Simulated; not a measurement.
## Electronic structure of CH$_{3}$OSbSi in real space

The calculation's input:

```
crystal:
  periodic: [false, false, false]
  atoms:
    - {symbol: C, position_ang: [1.126702, -0.481346, -1.507067]}
    - {symbol: O, position_ang: [0.665265, -2.877710, -0.622500]}
    - {symbol: Sb, position_ang: [1.479134, -2.235397, -2.381882]}
    - {symbol: Si, position_ang: [0.421942, -1.326610, 0.000377]}
    - {symbol: H, position_ang: [1.305951, 0.542362, -1.845525]}
    - {symbol: H, position_ang: [-1.021732, -1.041581, 0.265422]}
    - {symbol: H, position_ang: [1.184683, -1.097176, 1.265788]}
basis:
  gaussian: {orbitals: def2-TZVPD}
hamiltonian: {xc: pbe0}
output: {forces: true, orbitals: {seedname: orbitals}}
```

Launched as:

```sh
dft run input.yaml --threads 1 --pin off --max-ram 2610MiB --events-out events.jsonl --progress --plain --runs-dir runs
```

Geometry: PBE0-D3(BJ)/def2-SVP; core potentials replace the inner electrons of Sb.

The calculation used isolated molecule in a Gaussian basis; Kohn-Sham density functional theory, functional PBE0.

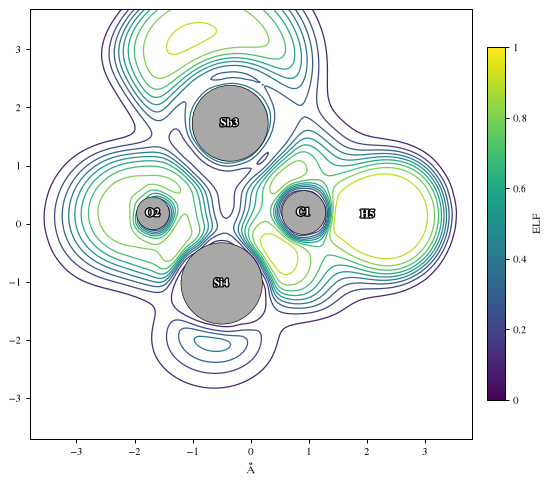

Figure 1. ELF on the plane of atoms C1, Si4 and O2. Grey discs cover the atomic cores.

**Describe what can be read from this map.**

Atoms in the plane: C, O, Sb, Si and H.
Si–O (1.69 Å): the ELF peaks at about 0.85 between the atoms, as expected for a polar covalent bond.
C–Si (1.87 Å): the ELF peaks at about 0.95 between the atoms, as expected for a shared electron pair.
C–Sb (1.99 Å): the ELF peaks at about 0.85 in the valence shell of C, 0.7 Å from its nucleus, and drops to about 0.20 between the two atoms.
Sb–O (2.04 Å): the ELF peaks at about 0.80 in the valence shell of O, 0.6 Å from its nucleus, and drops to about 0.15 between the two atoms.
Si–Sb (2.76 Å): the ELF is about 0.15 at the midpoint.
The ELF also peaks beside O2 and Sb3, away from the bonds: lone-pair regions.

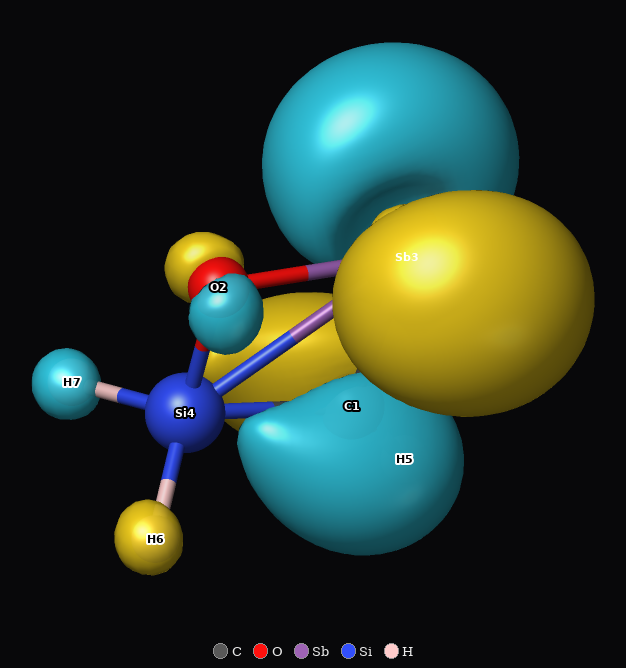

Figure 2. The LUMO at ±0.1 Å⁻³ᐟ² (yellow and cyan are the two phases), seen at an oblique angle.

**Describe this orbital and give its energy.**

It lies mainly on Sb3 (about 60 %), C1 (about 25 %) and Si4 (about 5 %); π-antibonding (π*) across Sb3–C1. Its energy is −2.59 eV.

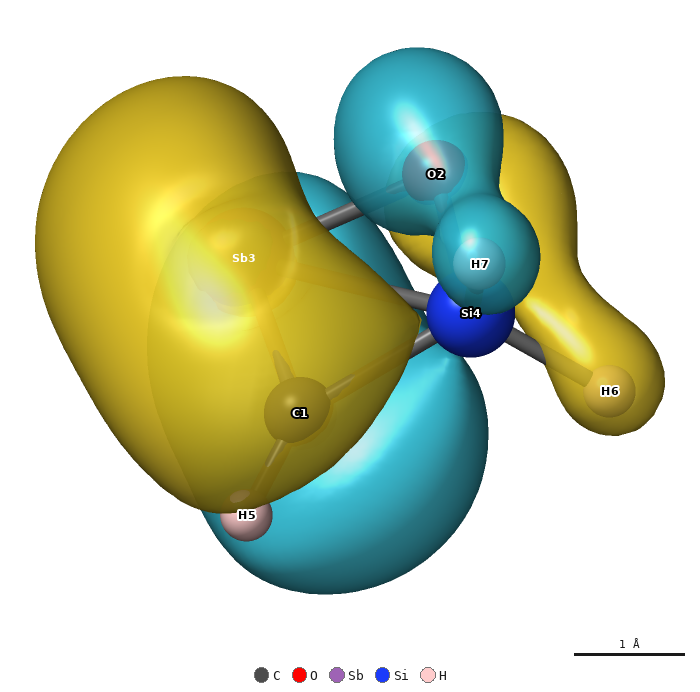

Figure 3. The HOMO at ±0.06 Å⁻³ᐟ² (yellow and cyan are the two phases), seen at a tilt.

**Where does this orbital lie, and at what energy?**

By Hirshfeld shares it lies mainly on C1 (about 40 %), Sb3 (about 35 %) and O2 (about 15 %). Its energy is −6.76 eV.

The run behind this (7 atoms in its input) took 14 s (wall time) on one thread of Arm Neoverse V1. The host was shared, so the time is rough. The program was a development build.
